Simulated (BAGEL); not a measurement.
**triplet C2HBrF2: levels of theory compared**

Aim: a comparison of 4 runs (UHF/STO-3G, UHF/3-21G, ROHF/6-31G*, UHF/6-31G*) of triplet C2HBrF2. 

Program for the calculation: BAGEL 1.2.2.

### 1 The system as given

C2HBrF2 has 6 atoms, charge 0, and is taken as a triplet. SMILES of the parent species: `FC=C(F)Br`. The coordinates come from a PBE0-D4/def2-TZVP relaxation. That shape belongs to the parent species and isn't relaxed for this state.

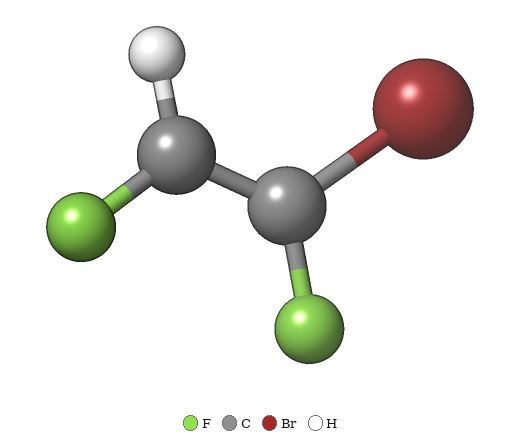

The structure, seen from a chosen angle (fluorine green, carbon grey, bromine red, hydrogen white).

### 2 The energy at UHF/STO-3G (density fitting with qzvpp-jkfit) (run 1)

Contents of calc.json:

```json
{ "bagel" : [

{
  "title" : "molecule",
  "basis" : "sto-3g",
  "df_basis" : "qzvpp-jkfit",
  "angstrom" : true,
  "geometry" : [
    { "atom" : "F", "xyz" : [       0.306200,      -1.103900,       1.457300 ] },
    { "atom" : "C", "xyz" : [       0.019700,      -0.016400,       0.748100 ] },
    { "atom" : "C", "xyz" : [       0.011100,      -0.048500,      -0.574800 ] },
    { "atom" : "F", "xyz" : [       0.281300,      -1.141400,      -1.262400 ] },
    { "atom" : "Br", "xyz" : [      -0.384100,       1.448500,      -1.612000 ] },
    { "atom" : "H", "xyz" : [      -0.199400,       0.870500,       1.324000 ] }
  ]
},

{
  "title" : "uhf",
  "nopen" : 2
},

{
  "title" : "print",
  "file" : "orbitals.molden",
  "orbitals" : true
}

]}
```

Launch:

```
$ BAGEL_NUM_THREADS=1 BAGEL calc.json > calc.out
```

The program printed:

```text
* using 1 threads per process

  ===============================================================
  ===============================================================

  *** Geometry ***

  { "atom" : "F", "xyz" : [      0.578634,     -2.086069,      2.753898 ] },
  { "atom" : "C", "xyz" : [      0.037228,     -0.030992,      1.413704 ] },
  { "atom" : "C", "xyz" : [      0.020976,     -0.091652,     -1.086215 ] },
  { "atom" : "F", "xyz" : [      0.531580,     -2.156933,     -2.385590 ] },
  { "atom" : "Br", "xyz" : [     -0.725844,      2.737268,     -3.046239 ] },
  { "atom" : "H", "xyz" : [     -0.376811,      1.645007,      2.501997 ] },

  Number of auxiliary basis functions:      588

  Since a DF basis is specified, we compute 2- and 3-index integrals:
    o Being stored without compression. Storage requirement is 0.007 GB

  Number of basis functions:       39
  Number of electrons      :       66

    * METHOD: MOLECULE                             0.47

  *** Open-shell HF ***

  === Nuclear Repulsion ===
   314.5731823999

      * DIIS with orbital gradients will be used.

  === UHF iteration (sto-3g) ===
      0      -2815.66574229          0.02958831           0.15
      1      -2815.79029033          0.01274967           0.15
      2      -2815.81113297          0.00486605           0.15
[... 40 lines of this table left out ...]
     43      -2815.82009175          0.00000000           0.15
    * SCF iteration converged.

    * S^2 (UHF) is 2.0451

    * Permanent dipole moment:
           (   -0.036517,     0.108949,    -0.687338) a.u.

    * METHOD: UHF                                  6.76

    * METHOD: PRINT                                0.01

  ===============================================================
```

Wall time 7.5 s (1 thread of Arm Neoverse N1, shared host); peak memory 0.085 GiB.

### 3 A single-point energy at UHF/3-21G (density fitting with qzvpp-jkfit) (run 2)

Contents of hf.json:

```json
{ "bagel": [

{
  "title": "molecule",
  "basis": "3-21g",
  "df_basis": "qzvpp-jkfit",
  "angstrom": "true",
  "geometry": [
    { "atom": "F", "xyz": [       0.306200,      -1.103900,       1.457300 ] },
    { "atom": "C", "xyz": [       0.019700,      -0.016400,       0.748100 ] },
    { "atom": "C", "xyz": [       0.011100,      -0.048500,      -0.574800 ] },
    { "atom": "F", "xyz": [       0.281300,      -1.141400,      -1.262400 ] },
    { "atom": "Br", "xyz": [      -0.384100,       1.448500,      -1.612000 ] },
    { "atom": "H", "xyz": [      -0.199400,       0.870500,       1.324000 ] }
  ]
},

{ "title": "uhf", "nopen": 2 },

{ "title": "print", "file": "orbitals.molden", "orbitals": "true" }

]}
```

Launch:

```
$ BAGEL_NUM_THREADS=1 BAGEL hf.json > hf.out
```

The program printed:

```text
* using 1 threads per process

  ===============================================================
  ===============================================================

  *** Geometry ***

  { "atom" : "F", "xyz" : [      0.578634,     -2.086069,      2.753898 ] },
  { "atom" : "C", "xyz" : [      0.037228,     -0.030992,      1.413704 ] },
  { "atom" : "C", "xyz" : [      0.020976,     -0.091652,     -1.086215 ] },
  { "atom" : "F", "xyz" : [      0.531580,     -2.156933,     -2.385590 ] },
  { "atom" : "Br", "xyz" : [     -0.725844,      2.737268,     -3.046239 ] },
  { "atom" : "H", "xyz" : [     -0.376811,      1.645007,      2.501997 ] },

  Number of auxiliary basis functions:      588

  Since a DF basis is specified, we compute 2- and 3-index integrals:
    o Being stored without compression. Storage requirement is 0.017 GB

  Number of basis functions:       60
  Number of electrons      :       66

    * METHOD: MOLECULE                             0.48

  *** Open-shell HF ***

  === Nuclear Repulsion ===
   314.5731823999

      * DIIS with orbital gradients will be used.

  === UHF iteration (3-21g) ===
      0      -2833.32583179          0.04010507           0.25
      1      -2833.42357589          0.02776517           0.24
      2      -2833.45693632          0.01805252           0.24
[... 40 lines of this table left out ...]
     43      -2833.48080599          0.00000001           0.24
    * SCF iteration converged.

    * S^2 (UHF) is 2.0340

    * Permanent dipole moment:
           (    0.020253,    -0.133517,    -1.090078) a.u.

    * METHOD: UHF                                 10.92

    * METHOD: PRINT                                0.02

  ===============================================================
```

Run time: 12 s. Hardware: 1 thread of Arm Neoverse N1, shared host; peak memory 0.11 GiB.

### 4 The energy at ROHF/6-31G(d) (density fitting with qzvpp-jkfit, spherical functions) (run 3)

Contents of calc.json:

```json
{ "bagel": [

{
  "title": "molecule",
  "basis": "6-31gs.json",
  "df_basis": "qzvpp-jkfit",
  "angstrom": true,
  "geometry": [
    { "atom": "F", "xyz": [    0.306200,   -1.103900,    1.457300 ] },
    { "atom": "C", "xyz": [    0.019700,   -0.016400,    0.748100 ] },
    { "atom": "C", "xyz": [    0.011100,   -0.048500,   -0.574800 ] },
    { "atom": "F", "xyz": [    0.281300,   -1.141400,   -1.262400 ] },
    { "atom": "Br", "xyz": [   -0.384100,    1.448500,   -1.612000 ] },
    { "atom": "H", "xyz": [   -0.199400,    0.870500,    1.324000 ] }
  ]
},
{
  "title": "rohf",
  "nopen": 2
},
{
  "title": "print",
  "file": "orbitals.molden",
  "orbitals": true
}

]}
```

The basis set 6-31G* is read from a file made from the Basis Set Exchange's data (not shown).

Launch:

```
$ BAGEL_NUM_THREADS=1 BAGEL calc.json > calc.out
```

The program printed:

```text
* using 1 threads per process

  ===============================================================
  ===============================================================

  *** Geometry ***

  { "atom" : "F", "xyz" : [      0.578634,     -2.086069,      2.753898 ] },
  { "atom" : "C", "xyz" : [      0.037228,     -0.030992,      1.413704 ] },
  { "atom" : "C", "xyz" : [      0.020976,     -0.091652,     -1.086215 ] },
  { "atom" : "F", "xyz" : [      0.531580,     -2.156933,     -2.385590 ] },
  { "atom" : "Br", "xyz" : [     -0.725844,      2.737268,     -3.046239 ] },
  { "atom" : "H", "xyz" : [     -0.376811,      1.645007,      2.501997 ] },

  Number of auxiliary basis functions:      588

  Since a DF basis is specified, we compute 2- and 3-index integrals:
    o Being stored without compression. Storage requirement is 0.038 GB

  Number of basis functions:       90
  Number of electrons      :       66

    * METHOD: MOLECULE                             0.67

  *** Open-shell HF ***

  === Nuclear Repulsion ===
   314.5731823999

      * DIIS with orbital gradients will be used.

  === ROHF iteration (6-31gs.json) ===
      0      -2846.84593555          0.03300923           0.40
      1      -2846.94755839          0.02447445           0.39
      2      -2846.99020518          0.01705926           0.39
[... 23 lines of this table left out ...]
     26      -2847.03247143          0.00000001           0.39
    * SCF iteration converged.

    * S^2 (ROHF) is 2.0000

    * Permanent dipole moment:
           (   -0.139926,     0.472681,    -1.521501) a.u.

    * METHOD: ROHF                                10.98

    * METHOD: PRINT                                0.04

  ===============================================================
```

It took 12 s on 1 thread of Arm Neoverse N1, shared host; peak memory 0.16 GiB.

### 5 A single-point energy at UHF/6-31G(d) (density fitting with qzvpp-jkfit, spherical functions) (run 4)

Contents of input.json:

```json
{ "bagel" : [

{
  "title" : "molecule",
  "basis" : "6-31gs.json",
  "df_basis" : "qzvpp-jkfit",
  "angstrom" : true,
  "geometry" : [
    { "atom" : "F", "xyz" : [       0.306200,      -1.103900,       1.457300 ] },
    { "atom" : "C", "xyz" : [       0.019700,      -0.016400,       0.748100 ] },
    { "atom" : "C", "xyz" : [       0.011100,      -0.048500,      -0.574800 ] },
    { "atom" : "F", "xyz" : [       0.281300,      -1.141400,      -1.262400 ] },
    { "atom" : "Br", "xyz" : [      -0.384100,       1.448500,      -1.612000 ] },
    { "atom" : "H", "xyz" : [      -0.199400,       0.870500,       1.324000 ] }
  ]
},

{
  "title" : "uhf",
  "nopen" : 2
},

{
  "title" : "print",
  "file" : "orbitals.molden",
  "orbitals" : true
}

]}
```

The basis set 6-31G* is read from a file made from the Basis Set Exchange's data (not shown).

Launch:

```
$ BAGEL_NUM_THREADS=1 BAGEL input.json > input.out
```

The program printed:

```text
* using 1 threads per process

  ===============================================================
  ===============================================================

  *** Geometry ***

  { "atom" : "F", "xyz" : [      0.578634,     -2.086069,      2.753898 ] },
  { "atom" : "C", "xyz" : [      0.037228,     -0.030992,      1.413704 ] },
  { "atom" : "C", "xyz" : [      0.020976,     -0.091652,     -1.086215 ] },
  { "atom" : "F", "xyz" : [      0.531580,     -2.156933,     -2.385590 ] },
  { "atom" : "Br", "xyz" : [     -0.725844,      2.737268,     -3.046239 ] },
  { "atom" : "H", "xyz" : [     -0.376811,      1.645007,      2.501997 ] },

  Number of auxiliary basis functions:      588

  Since a DF basis is specified, we compute 2- and 3-index integrals:
    o Being stored without compression. Storage requirement is 0.038 GB

  Number of basis functions:       90
  Number of electrons      :       66

    * METHOD: MOLECULE                             0.67

  *** Open-shell HF ***

  === Nuclear Repulsion ===
   314.5731823999

      * DIIS with orbital gradients will be used.

  === UHF iteration (6-31gs.json) ===
      0      -2846.84593555          0.03300923           0.40
      1      -2846.95582317          0.02429231           0.39
      2      -2847.00020540          0.01665626           0.39
[... 82 lines of this table left out ...]
     85      -2847.04071397          0.00000001           0.39
    * SCF iteration converged.

    * S^2 (UHF) is 2.0263

    * Permanent dipole moment:
           (   -0.113454,     0.374613,    -1.407604) a.u.

    * METHOD: UHF                                 34.47

    * METHOD: PRINT                                0.04

  ===============================================================
```

It took 35 s on 1 thread of Arm Neoverse N1, shared host; peak memory 0.16 GiB.

### 6 The series

| run | level | energy (Eh) | dipole moment (D) | ⟨S²⟩ | wall time |
| --- | --- | --- | --- | --- | --- |
| 1 | UHF/STO-3G (density fitting with qzvpp-jkfit) | -2815.820092 | 1.77 | 2.045 | 7.5 s |
| 2 | UHF/3-21G (density fitting with qzvpp-jkfit) | -2833.480806 | 2.79 | 2.034 | 12 s |
| 3 | ROHF/6-31G* (density fitting with qzvpp-jkfit, spherical functions) | -2847.032471 | 4.07 | 2.000 | 12 s |
| 4 | UHF/6-31G* (density fitting with qzvpp-jkfit, spherical functions) | -2847.040714 | 3.71 | 2.026 | 35 s |

### 7 Results

```
            quantity           value
 run 4: total energy  -2847.04071 Eh
run 4: dipole moment          3.71 D
         run 4: ⟨S²⟩           2.026
```

What this shows: The dipole moment runs from 1.77 D (UHF/STO-3G) to 4.07 D (ROHF/6-31G*). The two ends differ in method and basis. In run 1 the basis is minimal, so dipoles, gaps and forces are rough. All runs together took 67 s, the longest 35 s.
